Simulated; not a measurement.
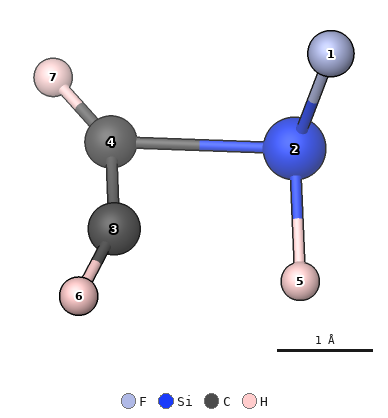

Figure 1. The starting structure (ball-and-stick view, seen at a tilt; atoms are numbered from 1 in the order of the input). Bond lengths as drawn: C–C 1.26 Å, C–H 1.08 to 1.09 Å, C–Si 1.95 Å, F–Si 1.64 Å and H–Si 1.51 Å.

# C2H3FSi: molecular dynamics (part 1 of 3)

The run: molecular dynamics of C2H3FSi. Method and program: RKS CAM-B3LYP-D4/def2-SVP.

It belongs to a series of runs on one base structure; here: dynamics from the highest image of the converged band. Figures and captions count atoms from 1; the log counts them from 0 in places.

### The input
```yaml
crystal:
  periodic: [false, false, false]
  atoms:
    - { symbol: F, position_ang: [-1.75934, -1.289577, 0.118621] }
    - { symbol: Si, position_ang: [-0.693519, -0.568393, -0.899681] }
    - { symbol: C, position_ang: [0.433854, 0.721448, 0.442487] }
    - { symbol: C, position_ang: [0.977524, -0.354019, 0.075658] }
    - { symbol: H, position_ang: [-1.071962, 0.892694, -0.917393] }
    - { symbol: H, position_ang: [0.29808, 1.637242, 1.001209] }
    - { symbol: H, position_ang: [1.815354, -1.039405, 0.1791] }
basis:
  gaussian: { orbitals: def2-SVP }
hamiltonian:
  xc: cam_b3lyp
  dispersion: d4
md:
  timestep: 0.5
  n_steps: 200
  ensemble: nve
  temperature: 100.0
  initial_velocities: maxwell_boltzmann
  seed: 10347
```

Run on 2 threads of AMD EPYC (Zen 3), 24 GiB of memory available, shared host.

Command:
```bash
dft run input.yaml --threads 2 --pin off --max-ram 3072MiB --backend cpu --events-out ev --progress --plain --runs-dir out
```

### Log
```
Engine: dft, x86_64-unknown-linux-gnu
Functional definition: CAM-B3LYP
  parameter alpha = 0.19
  parameter beta = 0.46
  parameter omega = 0.33/bohr
  parameter ac = 0.81
  exchange = (1 - alpha - beta)*b88_x + beta*b88_x_sr(omega) + alpha*exact_x + beta*exact_x_lr(omega)
  correlation = (1 - ac)*vwn5_c + ac*lyp_c
801 factors; integrals over basis functions are off by at most 3.0e-4 eV
275 factors; integrals over basis functions are off by at most 7.2e-7 eV
mean field evaluation 1: about -12702.6445 eV, gradient 4.4e1 eV
mean field evaluation 2: about -12701.0799 eV, gradient 5.3e1 eV
mean field evaluation 4: about -12707.1399 eV, gradient 3.6e0 eV
mean field evaluation 8: about -12707.1827 eV, gradient 5.6e-2 eV
mean field evaluation 16: about -12707.1828 eV, gradient 6.9e-5 eV
mean field -12707.18277324 eV, -466.9803536789 hartree, gradient 6.9e-5 eV, S^2 0.000000; 0 other end points of the search recorded, 0 dependent functions left out
the calculation of the forces begins
reference -12707.18287867 eV, -466.9803575532 hartree; 19, 19 occupied and 56, 56 virtual orbitals, 801 factors
md step     0: t =     0.00 fs  T =   100.0 K  F+E_penalty+E_count = -12707.29398781 eV  E_kin = 0.064630 eV  conserved = -12707.22935781 eV  (26 SCF iters)
these checks for a lower state are left out or cut short: starts, cluster_reference, orbital_swaps, neighbouring_geometries, increment
801 factors; integrals over basis functions are off by at most 3.0e-4 eV
275 factors; integrals over basis functions are off by at most 7.4e-7 eV
mean field -12707.18127087 eV, -466.9802984677 hartree, gradient 1.7e-5 eV, S^2 0.000000; 0 other end points of the search recorded, 0 dependent functions left out
the calculation of the forces begins
reference -12707.18137643 eV, -466.9803023469 hartree; 19, 19 occupied and 56, 56 virtual orbitals, 801 factors
md step     1: t =     0.50 fs  T =    97.8 K  F+E_penalty+E_count = -12707.29256262 eV  E_kin = 0.063225 eV  conserved = -12707.22933812 eV  (27 SCF iters)
[... from here on the SCF iterations and repeated set-up lines of each step are left out, up to the last step ...]
md step     2: t =     1.00 fs  T =    91.8 K  F+E_penalty+E_count = -12707.28860687 eV  E_kin = 0.059317 eV  conserved = -12707.22929004 eV  (27 SCF iters)
md step     3: t =     1.50 fs  T =    83.0 K  F+E_penalty+E_count = -12707.28286710 eV  E_kin = 0.053641 eV  conserved = -12707.22922660 eV  (27 SCF iters)
md step     4: t =     2.00 fs  T =    73.0 K  F+E_penalty+E_count = -12707.27633632 eV  E_kin = 0.047174 eV  conserved = -12707.22916265 eV  (28 SCF iters)
md step     5: t =     2.50 fs  T =    63.3 K  F+E_penalty+E_count = -12707.27001927 eV  E_kin = 0.040908 eV  conserved = -12707.22911099 eV  (26 SCF iters)
md step     6: t =     3.00 fs  T =    55.2 K  F+E_penalty+E_count = -12707.26473012 eV  E_kin = 0.035650 eV  conserved = -12707.22907996 eV  (27 SCF iters)
md step     7: t =     3.50 fs  T =    49.3 K  F+E_penalty+E_count = -12707.26096179 eV  E_kin = 0.031890 eV  conserved = -12707.22907180 eV  (27 SCF iters)
md step     8: t =     4.00 fs  T =    46.1 K  F+E_penalty+E_count = -12707.25884659 eV  E_kin = 0.029763 eV  conserved = -12707.22908349 eV  (27 SCF iters)
md step     9: t =     4.50 fs  T =    45.0 K  F+E_penalty+E_count = -12707.25820360 eV  E_kin = 0.029096 eV  conserved = -12707.22910777 eV  (26 SCF iters)
md step    10: t =     5.00 fs  T =    45.7 K  F+E_penalty+E_count = -12707.25865384 eV  E_kin = 0.029518 eV  conserved = -12707.22913569 eV  (27 SCF iters)
md step    11: t =     5.50 fs  T =    47.4 K  F+E_penalty+E_count = -12707.25976444 eV  E_kin = 0.030606 eV  conserved = -12707.22915865 eV  (27 SCF iters)
md step    12: t =     6.00 fs  T =    49.5 K  F+E_penalty+E_count = -12707.26117760 eV  E_kin = 0.032005 eV  conserved = -12707.22917296 eV  (27 SCF iters)
md step    13: t =     6.50 fs  T =    51.8 K  F+E_penalty+E_count = -12707.26267226 eV  E_kin = 0.033492 eV  conserved = -12707.22917984 eV  (26 SCF iters)
md step    14: t =     7.00 fs  T =    54.1 K  F+E_penalty+E_count = -12707.26414074 eV  E_kin = 0.034955 eV  conserved = -12707.22918565 eV  (27 SCF iters)
md step    15: t =     7.50 fs  T =    56.2 K  F+E_penalty+E_count = -12707.26549212 eV  E_kin = 0.036294 eV  conserved = -12707.22919783 eV  (27 SCF iters)
md step    16: t =     8.00 fs  T =    57.8 K  F+E_penalty+E_count = -12707.26654288 eV  E_kin = 0.037324 eV  conserved = -12707.22921898 eV  (26 SCF iters)
md step    17: t =     8.50 fs  T =    58.4 K  F+E_penalty+E_count = -12707.26697403 eV  E_kin = 0.037729 eV  conserved = -12707.22924522 eV  (27 SCF iters)
md step    18: t =     9.00 fs  T =    57.5 K  F+E_penalty+E_count = -12707.26639801 eV  E_kin = 0.037133 eV  conserved = -12707.22926523 eV  (28 SCF iters)
md step    19: t =     9.50 fs  T =    54.6 K  F+E_penalty+E_count = -12707.26452723 eV  E_kin = 0.035261 eV  conserved = -12707.22926651 eV  (27 SCF iters)
md step    20: t =    10.00 fs  T =    49.7 K  F+E_penalty+E_count = -12707.26136361 eV  E_kin = 0.032122 eV  conserved = -12707.22924157 eV  (27 SCF iters)
md step    21: t =    10.50 fs  T =    43.5 K  F+E_penalty+E_count = -12707.25731204 eV  E_kin = 0.028120 eV  conserved = -12707.22919226 eV  (27 SCF iters)
md step    22: t =    11.00 fs  T =    37.2 K  F+E_penalty+E_count = -12707.25315076 eV  E_kin = 0.024021 eV  conserved = -12707.22913017 eV  (27 SCF iters)
md step    23: t =    11.50 fs  T =    32.2 K  F+E_penalty+E_count = -12707.24985464 eV  E_kin = 0.020782 eV  conserved = -12707.22907232 eV  (27 SCF iters)
md step    24: t =    12.00 fs  T =    29.9 K  F+E_penalty+E_count = -12707.24833116 eV  E_kin = 0.019296 eV  conserved = -12707.22903549 eV  (26 SCF iters)
md step    25: t =    12.50 fs  T =    31.1 K  F+E_penalty+E_count = -12707.24915881 eV  E_kin = 0.020128 eV  conserved = -12707.22903090 eV  (27 SCF iters)
md step    26: t =    13.00 fs  T =    36.1 K  F+E_penalty+E_count = -12707.25241223 eV  E_kin = 0.023352 eV  conserved = -12707.22906043 eV  (27 SCF iters)
md step    27: t =    13.50 fs  T =    44.1 K  F+E_penalty+E_count = -12707.25762728 eV  E_kin = 0.028510 eV  conserved = -12707.22911705 eV  (27 SCF iters)
md step    28: t =    14.00 fs  T =    53.7 K  F+E_penalty+E_count = -12707.26391083 eV  E_kin = 0.034724 eV  conserved = -12707.22918660 eV  (26 SCF iters)
md step    29: t =    14.50 fs  T =    63.3 K  F+E_penalty+E_count = -12707.27016320 eV  E_kin = 0.040912 eV  conserved = -12707.22925123 eV  (27 SCF iters)
md step    30: t =    15.00 fs  T =    71.3 K  F+E_penalty+E_count = -12707.27535427 eV  E_kin = 0.046059 eV  conserved = -12707.22929541 eV  (27 SCF iters)
md step    31: t =    15.50 fs  T =    76.5 K  F+E_penalty+E_count = -12707.27877486 eV  E_kin = 0.049466 eV  conserved = -12707.22930871 eV  (27 SCF iters)
md step    32: t =    16.00 fs  T =    78.8 K  F+E_penalty+E_count = -12707.28019892 eV  E_kin = 0.050909 eV  conserved = -12707.22928990 eV  (26 SCF iters)
md step    33: t =    16.50 fs  T =    78.4 K  F+E_penalty+E_count = -12707.27990382 eV  E_kin = 0.050656 eV  conserved = -12707.22924786 eV  (26 SCF iters)
md step    34: t =    17.00 fs  T =    76.3 K  F+E_penalty+E_count = -12707.27853895 eV  E_kin = 0.049342 eV  conserved = -12707.22919677 eV  (27 SCF iters)
md step    35: t =    17.50 fs  T =    73.9 K  F+E_penalty+E_count = -12707.27689368 eV  E_kin = 0.047740 eV  conserved = -12707.22915349 eV  (27 SCF iters)
md step    36: t =    18.00 fs  T =    72.0 K  F+E_penalty+E_count = -12707.27564221 eV  E_kin = 0.046513 eV  conserved = -12707.22912919 eV  (27 SCF iters)
md step    37: t =    18.50 fs  T =    71.2 K  F+E_penalty+E_count = -12707.27516991 eV  E_kin = 0.046044 eV  conserved = -12707.22912604 eV  (26 SCF iters)
md step    38: t =    19.00 fs  T =    71.8 K  F+E_penalty+E_count = -12707.27553627 eV  E_kin = 0.046398 eV  conserved = -12707.22913781 eV  (27 SCF iters)
md step    39: t =    19.50 fs  T =    73.4 K  F+E_penalty+E_count = -12707.27656666 eV  E_kin = 0.047412 eV  conserved = -12707.22915431 eV  (27 SCF iters)
md step    40: t =    20.00 fs  T =    75.6 K  F+E_penalty+E_count = -12707.27800680 eV  E_kin = 0.048840 eV  conserved = -12707.22916669 eV  (28 SCF iters)
md step    41: t =    20.50 fs  T =    78.1 K  F+E_penalty+E_count = -12707.27965871 eV  E_kin = 0.050487 eV  conserved = -12707.22917148 eV  (27 SCF iters)
md step    42: t =    21.00 fs  T =    80.9 K  F+E_penalty+E_count = -12707.28144108 eV  E_kin = 0.052271 eV  conserved = -12707.22917015 eV  (27 SCF iters)
md step    43: t =    21.50 fs  T =    83.9 K  F+E_penalty+E_count = -12707.28336900 eV  E_kin = 0.054202 eV  conserved = -12707.22916750 eV  (27 SCF iters)
md step    44: t =    22.00 fs  T =    87.1 K  F+E_penalty+E_count = -12707.28548201 eV  E_kin = 0.056314 eV  conserved = -12707.22916849 eV  (27 SCF iters)
md step    45: t =    22.50 fs  T =    90.7 K  F+E_penalty+E_count = -12707.28776722 eV  E_kin = 0.058592 eV  conserved = -12707.22917515 eV  (27 SCF iters)
md step    46: t =    23.00 fs  T =    94.3 K  F+E_penalty+E_count = -12707.29012090 eV  E_kin = 0.060933 eV  conserved = -12707.22918746 eV  (27 SCF iters)
md step    47: t =    23.50 fs  T =    97.7 K  F+E_penalty+E_count = -12707.29236031 eV  E_kin = 0.063160 eV  conserved = -12707.22920041 eV  (27 SCF iters)
md step    48: t =    24.00 fs  T =   100.7 K  F+E_penalty+E_count = -12707.29429414 eV  E_kin = 0.065086 eV  conserved = -12707.22920765 eV  (27 SCF iters)
md step    49: t =    24.50 fs  T =   103.1 K  F+E_penalty+E_count = -12707.29582117 eV  E_kin = 0.066619 eV  conserved = -12707.22920252 eV  (27 SCF iters)
md step    50: t =    25.00 fs  T =   105.0 K  F+E_penalty+E_count = -12707.29702867 eV  E_kin = 0.067847 eV  conserved = -12707.22918165 eV  (26 SCF iters)
md step    51: t =    25.50 fs  T =   106.9 K  F+E_penalty+E_count = -12707.29824834 eV  E_kin = 0.069102 eV  conserved = -12707.22914591 eV  (26 SCF iters)
md step    52: t =    26.00 fs  T =   109.8 K  F+E_penalty+E_count = -12707.30004213 eV  E_kin = 0.070940 eV  conserved = -12707.22910193 eV  (28 SCF iters)
md step    53: t =    26.50 fs  T =   114.6 K  F+E_penalty+E_count = -12707.30310072 eV  E_kin = 0.074040 eV  conserved = -12707.22906067 eV  (28 SCF iters)
md step    54: t =    27.00 fs  T =   122.3 K  F+E_penalty+E_count = -12707.30806948 eV  E_kin = 0.079034 eV  conserved = -12707.22903556 eV  (28 SCF iters)
md step    55: t =    27.50 fs  T =   133.5 K  F+E_penalty+E_count = -12707.31534293 eV  E_kin = 0.086306 eV  conserved = -12707.22903728 eV  (28 SCF iters)
md step    56: t =    28.00 fs  T =   148.3 K  F+E_penalty+E_count = -12707.32489998 eV  E_kin = 0.095831 eV  conserved = -12707.22906933 eV  (27 SCF iters)
md step    57: t =    28.50 fs  T =   165.8 K  F+E_penalty+E_count = -12707.33625154 eV  E_kin = 0.107126 eV  conserved = -12707.22912511 eV  (27 SCF iters)
md step    58: t =    29.00 fs  T =   184.7 K  F+E_penalty+E_count = -12707.34854345 eV  E_kin = 0.119354 eV  conserved = -12707.22918907 eV  (28 SCF iters)
md step    59: t =    29.50 fs  T =   203.6 K  F+E_penalty+E_count = -12707.36079754 eV  E_kin = 0.131556 eV  conserved = -12707.22924171 eV  (28 SCF iters)
md step    60: t =    30.00 fs  T =   221.2 K  F+E_penalty+E_count = -12707.37221361 eV  E_kin = 0.142947 eV  conserved = -12707.22926634 eV  (34 SCF iters)
md step    61: t =    30.50 fs  T =   237.0 K  F+E_penalty+E_count = -12707.38242795 eV  E_kin = 0.153173 eV  conserved = -12707.22925506 eV  (28 SCF iters)
md step    62: t =    31.00 fs  T =   251.3 K  F+E_penalty+E_count = -12707.39164090 eV  E_kin = 0.162431 eV  conserved = -12707.22921020 eV  (34 SCF iters)
md step    63: t =    31.50 fs  T =   265.3 K  F+E_penalty+E_count = -12707.40058371 eV  E_kin = 0.171441 eV  conserved = -12707.22914269 eV  (33 SCF iters)
md step    64: t =    32.00 fs  T =   280.5 K  F+E_penalty+E_count = -12707.41035032 eV  E_kin = 0.181282 eV  conserved = -12707.22906838 eV  (34 SCF iters)
md step    65: t =    32.50 fs  T =   298.9 K  F+E_penalty+E_count = -12707.42215475 eV  E_kin = 0.193153 eV  conserved = -12707.22900133 eV  (34 SCF iters)
md step    66: t =    33.00 fs  T =   322.0 K  F+E_penalty+E_count = -12707.43709302 eV  E_kin = 0.208139 eV  conserved = -12707.22895365 eV  (33 SCF iters)
md step    67: t =    33.50 fs  T =   351.3 K  F+E_penalty+E_count = -12707.45595496 eV  E_kin = 0.227024 eV  conserved = -12707.22893124 eV  (32 SCF iters)
md step    68: t =    34.00 fs  T =   387.1 K  F+E_penalty+E_count = -12707.47912734 eV  E_kin = 0.250193 eV  conserved = -12707.22893388 eV  (33 SCF iters)
md step    69: t =    34.50 fs  T =   429.6 K  F+E_penalty+E_count = -12707.50659345 eV  E_kin = 0.277637 eV  conserved = -12707.22895614 eV  (32 SCF iters)
md step    70: t =    35.00 fs  T =   478.2 K  F+E_penalty+E_count = -12707.53801835 eV  E_kin = 0.309030 eV  conserved = -12707.22898880 eV  (32 SCF iters)
md step    71: t =    35.50 fs  T =   532.1 K  F+E_penalty+E_count = -12707.57289460 eV  E_kin = 0.343873 eV  conserved = -12707.22902149 eV  (33 SCF iters, 3 dispersion substeps)
md step    72: t =    36.00 fs  T =   590.5 K  F+E_penalty+E_count = -12707.61070845 eV  E_kin = 0.381664 eV  conserved = -12707.22904484 eV  (32 SCF iters, 3 dispersion substeps)
md step    73: t =    36.50 fs  T =   653.0 K  F+E_penalty+E_count = -12707.65108541 eV  E_kin = 0.422032 eV  conserved = -12707.22905355 eV  (31 SCF iters, 3 dispersion substeps)
md step    74: t =    37.00 fs  T =   719.2 K  F+E_penalty+E_count = -12707.69387208 eV  E_kin = 0.464825 eV  conserved = -12707.22904730 eV  (31 SCF iters, 3 dispersion substeps)
md step    75: t =    37.50 fs  T =   789.3 K  F+E_penalty+E_count = -12707.73913700 eV  E_kin = 0.510105 eV  conserved = -12707.22903208 eV  (32 SCF iters, 3 dispersion substeps)
md step    76: t =    38.00 fs  T =   863.5 K  F+E_penalty+E_count = -12707.78709313 eV  E_kin = 0.558078 eV  conserved = -12707.22901522 eV  (31 SCF iters, 3 dispersion substeps)
md step    77: t =    38.50 fs  T =   942.3 K  F+E_penalty+E_count = -12707.83798765 eV  E_kin = 0.608985 eV  conserved = -12707.22900309 eV  (32 SCF iters, 3 dispersion substeps)
md step    78: t =    39.00 fs  T =  1025.8 K  F+E_penalty+E_count = -12707.89200371 eV  E_kin = 0.663003 eV  conserved = -12707.22900047 eV  (32 SCF iters, 3 dispersion substeps)
md step    79: t =    39.50 fs  T =  1114.3 K  F+E_penalty+E_count = -12707.94919915 eV  E_kin = 0.720189 eV  conserved = -12707.22900993 eV  (28 SCF iters, 3 dispersion substeps)
md step    80: t =    40.00 fs  T =  1207.6 K  F+E_penalty+E_count = -12708.00947868 eV  E_kin = 0.780444 eV  conserved = -12707.22903464 eV  (31 SCF iters, 3 dispersion substeps)
md step    81: t =    40.50 fs  T =  1305.1 K  F+E_penalty+E_count = -12708.07256524 eV  E_kin = 0.843486 eV  conserved = -12707.22907916 eV  (31 SCF iters, 3 dispersion substeps)
md step    82: t =    41.00 fs  T =  1406.2 K  F+E_penalty+E_count = -12708.13794979 eV  E_kin = 0.908800 eV  conserved = -12707.22914969 eV  (31 SCF iters, 3 dispersion substeps)
md step    83: t =    41.50 fs  T =  1509.5 K  F+E_penalty+E_count = -12708.20482223 eV  E_kin = 0.975573 eV  conserved = -12707.22924911 eV  (31 SCF iters, 3 dispersion substeps)
md step    84: t =    42.00 fs  T =  1613.3 K  F+E_penalty+E_count = -12708.27202783 eV  E_kin = 1.042651 eV  conserved = -12707.22937725 eV  (32 SCF iters, 3 dispersion substeps)
md step    85: t =    42.50 fs  T =  1715.2 K  F+E_penalty+E_count = -12708.33807707 eV  E_kin = 1.108550 eV  conserved = -12707.22952659 eV  (32 SCF iters, 3 dispersion substeps)
md step    86: t =    43.00 fs  T =  1812.7 K  F+E_penalty+E_count = -12708.40123805 eV  E_kin = 1.171552 eV  conserved = -12707.22968574 eV  (31 SCF iters, 3 dispersion substeps)
md step    87: t =    43.50 fs  T =  1902.9 K  F+E_penalty+E_count = -12708.45968746 eV  E_kin = 1.229846 eV  conserved = -12707.22984097 eV  (31 SCF iters, 3 dispersion substeps)
md step    88: t =    44.00 fs  T =  1983.2 K  F+E_penalty+E_count = -12708.51169084 eV  E_kin = 1.281711 eV  conserved = -12707.22998025 eV  (31 SCF iters, 3 dispersion substeps)
md step    89: t =    44.50 fs  T =  2051.2 K  F+E_penalty+E_count = -12708.55576526 eV  E_kin = 1.325672 eV  conserved = -12707.23009316 eV  (31 SCF iters, 3 dispersion substeps)
md step    90: t =    45.00 fs  T =  2105.3 K  F+E_penalty+E_count = -12708.59080447 eV  E_kin = 1.360630 eV  conserved = -12707.23017423 eV  (31 SCF iters, 3 dispersion substeps)
md step    91: t =    45.50 fs  T =  2144.4 K  F+E_penalty+E_count = -12708.61615260 eV  E_kin = 1.385932 eV  conserved = -12707.23022048 eV  (31 SCF iters, 3 dispersion substeps)
md step    92: t =    46.00 fs  T =  2168.4 K  F+E_penalty+E_count = -12708.63163871 eV  E_kin = 1.401406 eV  conserved = -12707.23023312 eV  (31 SCF iters, 3 dispersion substeps)
md step    93: t =    46.50 fs  T =  2177.5 K  F+E_penalty+E_count = -12708.63756128 eV  E_kin = 1.407346 eV  conserved = -12707.23021552 eV  (31 SCF iters, 3 dispersion substeps)
md step    94: t =    47.00 fs  T =  2173.1 K  F+E_penalty+E_count = -12708.63462877 eV  E_kin = 1.404454 eV  conserved = -12707.23017458 eV  (28 SCF iters, 3 dispersion substeps)
md step    95: t =    47.50 fs  T =  2156.5 K  F+E_penalty+E_count = -12708.62384873 eV  E_kin = 1.393728 eV  conserved = -12707.23012114 eV  (28 SCF iters, 3 dispersion substeps)
md step    96: t =    48.00 fs  T =  2129.5 K  F+E_penalty+E_count = -12708.60636536 eV  E_kin = 1.376298 eV  conserved = -12707.23006743 eV  (28 SCF iters, 3 dispersion substeps)
md step    97: t =    48.50 fs  T =  2093.8 K  F+E_penalty+E_count = -12708.58327614 eV  E_kin = 1.353252 eV  conserved = -12707.23002365 eV  (28 SCF iters, 3 dispersion substeps)
md step    98: t =    49.00 fs  T =  2050.9 K  F+E_penalty+E_count = -12708.55547880 eV  E_kin = 1.325484 eV  conserved = -12707.22999504 eV  (26 SCF iters, 3 dispersion substeps)
md step    99: t =    49.50 fs  T =  2001.6 K  F+E_penalty+E_count = -12708.52359349 eV  E_kin = 1.293613 eV  conserved = -12707.22998015 eV  (31 SCF iters, 3 dispersion substeps)
md step   100: t =    50.00 fs  T =  1946.5 K  F+E_penalty+E_count = -12708.48798409 eV  E_kin = 1.258012 eV  conserved = -12707.22997244 eV  (31 SCF iters, 3 dispersion substeps)
md step   101: t =    50.50 fs  T =  1886.0 K  F+E_penalty+E_count = -12708.44885790 eV  E_kin = 1.218894 eV  conserved = -12707.22996367 eV  (31 SCF iters, 3 dispersion substeps)
md step   102: t =    51.00 fs  T =  1820.3 K  F+E_penalty+E_count = -12708.40638662 eV  E_kin = 1.176439 eV  conserved = -12707.22994798 eV  (31 SCF iters, 3 dispersion substeps)
md step   103: t =    51.50 fs  T =  1749.8 K  F+E_penalty+E_count = -12708.36079002 eV  E_kin = 1.130866 eV  conserved = -12707.22992446 eV  (31 SCF iters, 3 dispersion substeps)
md step   104: t =    52.00 fs  T =  1674.9 K  F+E_penalty+E_count = -12708.31235219 eV  E_kin = 1.082457 eV  conserved = -12707.22989555 eV  (31 SCF iters, 3 dispersion substeps)
md step   105: t =    52.50 fs  T =  1596.0 K  F+E_penalty+E_count = -12708.26138278 eV  E_kin = 1.031518 eV  conserved = -12707.22986512 eV  (31 SCF iters, 3 dispersion substeps)
md step   106: t =    53.00 fs  T =  1513.7 K  F+E_penalty+E_count = -12708.20816295 eV  E_kin = 0.978328 eV  conserved = -12707.22983472 eV  (31 SCF iters, 3 dispersion substeps)
md step   107: t =    53.50 fs  T =  1428.3 K  F+E_penalty+E_count = -12708.15293272 eV  E_kin = 0.923133 eV  conserved = -12707.22979996 eV  (31 SCF iters, 3 dispersion substeps)
```

Cost: the CAM-B3LYP-D4/def2-SVP dynamics run behind this (7 atoms in its input) took 3.8 min on 2 threads of AMD EPYC 7B13 (Zen 3). The machine was shared, and the program was a development build.
